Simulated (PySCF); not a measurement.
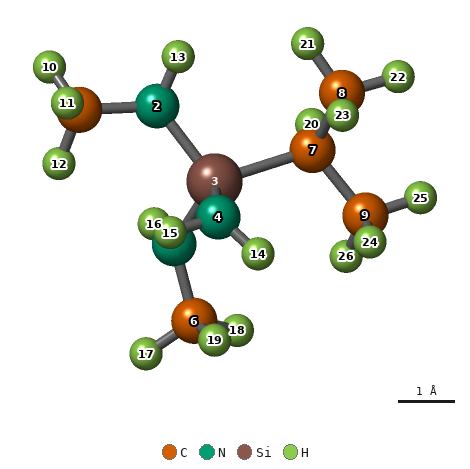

*The structure (ball-and-stick view, seen at a tilt; atoms are numbered from 1 in the order of the input).*

Bond lengths as drawn: C–C 1.53 Å, C–H 1.09 to 1.10 Å, C–N 1.44 Å, C–Si 1.91 Å, H–N 1.01 Å and N–Si 1.72 to 1.74 Å.

**C₅H₁₇N₃Si: NMR shielding calculation**

C₅H₁₇N₃Si, computed with GIAO X3LYP/6-31G* NMR shielding, non-relativistic, gas phase (PySCF 2.14.0).

The geometry comes from this level: GFN2-xTB. Figures and captions count atoms from 1; the log counts them from 0 in places.

Input file
```
{"job": {"xc": "X3LYP", "basis": "6-31G*", "kind": "nmr", "pop": false}, "charge": 0, "multiplicity": 1}
C     -1.871760     2.114608    -1.292195
N     -0.586592     1.471066    -1.166896
Si    -0.284866     0.241186     0.002932
N     -0.521192     0.754869     1.644290
N     -1.453773    -0.960993    -0.439142
C     -1.765301    -2.139448     0.331088
C      1.553316    -0.260750    -0.141394
C      2.502048     0.879281     0.217850
C      1.863270    -1.477188     0.725616
H     -1.995842     2.513036    -2.301671
H     -2.005725     2.934530    -0.577335
H     -2.643441     1.371943    -1.109453
H      0.163655     2.119108    -1.344581
H     -0.185039     0.172894     2.393888
H     -1.420720     1.136542     1.890789
H     -1.607579    -1.108320    -1.424683
H     -2.815760    -2.411668     0.196476
H     -1.151822    -3.005997     0.055503
H     -1.597192    -1.926393     1.384433
H      1.752205    -0.542540    -1.180365
H      2.356348     1.727221    -0.446680
H      3.540614     0.557577     0.137298
H      2.323835     1.212251     1.237238
H      1.717087    -1.243581     1.778188
H      2.897661    -1.795418     0.593930
H      1.215520    -2.311202     0.468359
```

The first line tells a small driver script what to run in PySCF; the rest is the geometry in Å.

Machine: 1 CPU thread, shared host.

Run as:
```bash
OMP_NUM_THREADS=1 python <driver script> task.json out
```

Log
```
coarse grid: 20784 points
cycle   1  E = -654.2817981476  dE =  8.130e-01  |g| = 7.992e-01  |ddm| = 4.382e+00
cycle   2  E = -654.1943104276  dE =  8.749e-02  |g| = 1.011e+00  |ddm| = 1.837e+00
cycle   3  E = -654.4357227297  dE = -2.414e-01  |g| = 6.743e-02  |ddm| = 1.075e+00
cycle   4  E = -654.4364856372  dE = -7.629e-04  |g| = 3.402e-02  |ddm| = 8.724e-02
cycle   5  E = -654.4367584658  dE = -2.728e-04  |g| = 6.208e-03  |ddm| = 3.480e-02
cycle   6  E = -654.4367667757  dE = -8.310e-06  |g| = 2.109e-03  |ddm| = 7.900e-03
final grid: 192272 points
cycle   7  E = -654.3528029022  dE = -3.216e-05  |g| = 9.207e-03  |ddm| = 2.678e-02
cycle   8  E = -654.3527915779  dE =  1.132e-05  |g| = 1.159e-02  |ddm| = 2.031e-02
cycle   9  E = -654.3528243582  dE = -3.278e-05  |g| = 7.830e-04  |ddm| = 1.102e-02
cycle  10  E = -654.3528244919  dE = -1.337e-07  |g| = 2.409e-04  |ddm| = 9.409e-04
cycle  11  E = -654.3528245043  dE = -1.241e-08  |g| = 6.049e-05  |ddm| = 2.591e-04
cycle  12  E = -654.3528245050  dE = -7.444e-10  |g| = 2.057e-05  |ddm| = 6.532e-05
```

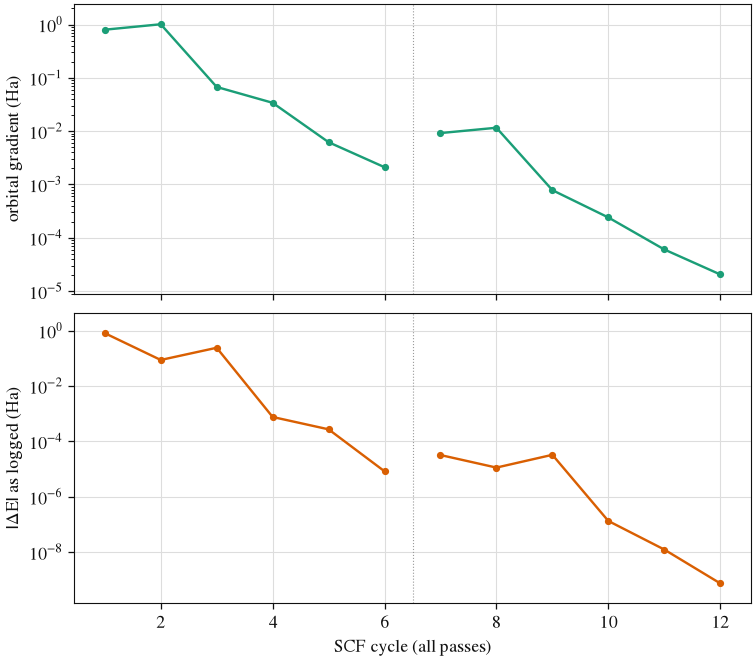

*Convergence of the self-consistent field: orbital gradient and size of the energy change against the SCF cycle. The dotted line marks the change from a coarse to the final integration grid.*

The first 6 cycles use a coarse grid, the final grid takes over at cycle 7, and the field converges after 12 cycles in all.

```
converged SCF energy = -654.3528245050

GIAO shielding tensors (ppm)
atom      isotropic    diamagn.    paramagn.     s11        s22        s33       span
  0 C      163.582     243.380     -79.798    142.159    157.291    191.296     49.137
  1 N      239.156     322.096     -82.940    219.266    229.063    269.140     49.875
  2 Si     425.153     883.982    -458.829    403.170    427.500    444.789     41.619
  3 N      253.429     322.781     -69.352    237.891    251.000    271.396     33.505
  4 N      235.948     321.907     -85.959    204.301    224.403    279.140     74.839
  5 C      161.509     243.884     -82.375    139.233    157.302    187.993     48.760
  6 C      172.124     245.939     -73.815    165.559    173.450    177.362     11.803
  7 C      171.148     247.827     -76.679    157.918    166.352    189.176     31.258
  8 C      172.377     248.763     -76.386    160.307    167.587    189.237     28.930
  9 H       30.010      28.837       1.173     25.013     27.758     37.260     12.247
 10 H       29.773      29.088       0.685     24.352     28.034     36.934     12.582
 11 H       29.527      29.987      -0.460     24.509     29.778     34.295      9.786
 12 H       32.768      33.762      -0.994     22.763     33.593     41.948     19.185
 13 H       32.165      33.365      -1.201     25.523     29.391     41.580     16.057
 14 H       32.631      32.102       0.529     25.793     28.602     43.496     17.703
 15 H       32.483      33.353      -0.870     23.229     32.490     41.731     18.502
 16 H       29.819      28.901       0.918     24.436     27.953     37.068     12.632
 17 H       29.614      29.943      -0.330     24.243     28.343     36.255     12.012
 18 H       30.005      31.020      -1.015     26.278     29.346     34.392      8.114
 19 H       31.573      33.005      -1.432     28.737     29.655     36.328      7.591
 20 H       31.460      31.929      -0.469     26.183     31.117     37.080     10.897
 21 H       31.532      30.890       0.642     27.280     29.240     38.077     10.798
 22 H       31.262      31.588      -0.326     27.252     31.175     35.360      8.108
 23 H       31.807      32.873      -1.066     28.152     31.532     35.737      7.585
 24 H       31.352      31.214       0.138     27.121     28.946     37.988     10.867
 25 H       31.041      32.429      -1.388     25.794     31.003     36.326     10.532
```

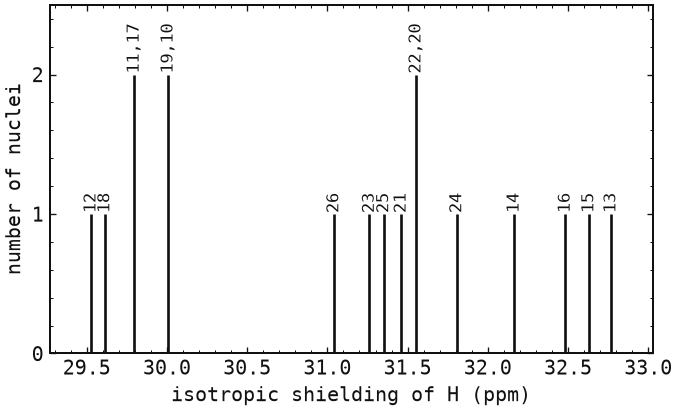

*Isotropic shieldings of the hydrogen nuclei in this fixed geometry, labelled by atom number; shielding grows to the right, so chemical shift grows to the left.*

The least shielded is H12 (29.5 ppm), the most shielded H13 (32.8 ppm).

Key numbers

| quantity | value |
| --- | --- |
| outcome | converged |
| total energy | −654.352825 hartree |
| HOMO | −5.73 eV |
| LUMO | 1.62 eV |
| dipole moment | 0.81 D |
| isotropic shielding, C | 161.5 to 172.4 ppm |
| isotropic shielding, N | 235.9 to 253.4 ppm |
| isotropic shielding, Si | 425.2 ppm |
| isotropic shielding, H | 29.5 to 32.8 ppm |
| wall time | 27 s |
| peak memory | 0.9 GiB |

Hardware: one thread of Arm Neoverse V2. The machine was shared with other jobs.
